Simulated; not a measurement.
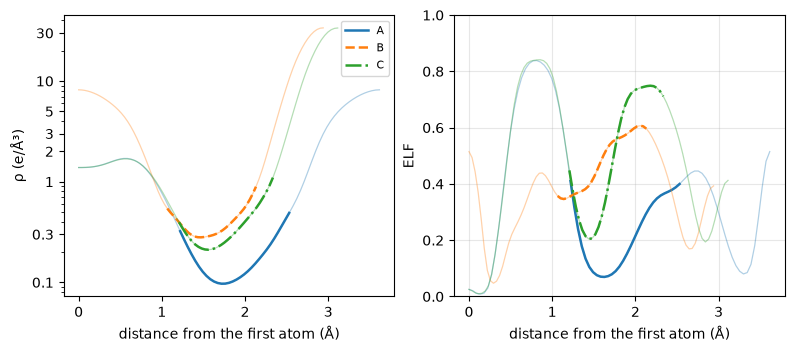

Figure 1: LaBi₂As₃. Valence electron density and electron localisation function along straight lines between neighbouring atoms. Thin, pale parts lie inside the atomic spheres.

Space group P-3m1 (the run itself found P1); a cell that goes back to a database of computed crystals (as listed there, or changed since), not necessarily the ambient phase; started from the MnCd2Te3-156 prototype, which need not be the ambient phase; changed on purpose from its base cell (shaken).

Theory: DFT, PBEsol, plane waves, PAW.

In a PAW calculation such maps are meaningful between the atoms, not at the nuclei.

Q: Which curve belongs to which contact (Bi–As, La–As and La–Bi)? The first atom named is at distance zero.

A: Curve A: La–Bi (3.62 Å): ρ is about 0.1 e/Å³ halfway; the ELF is about 0.10 at the midpoint (no shared electron pair shows on this line). Curve B: Bi–As (2.94 Å): the density is about 0.28 e/Å³ at the midpoint; the ELF is about 0.40 at the midpoint. Curve C: La–As (3.11 Å): ρ at the midpoint is about 0.21 e/Å³; the ELF is about 0.25 at the midpoint.

Timing: the PBEsol relaxation behind this (6 atoms in its input) took 7.9 min of wall time on 2 threads of Intel Xeon at 2.5 GHz (Skylake/Cascade Lake), with a peak memory of 0.76 GiB. Command: `dft run input.yaml --threads 2 --pin off --max-ram 2211MiB --backend cpu --events-out ev --progress --plain --runs-dir out`. The host was shared, and the program was a development build.
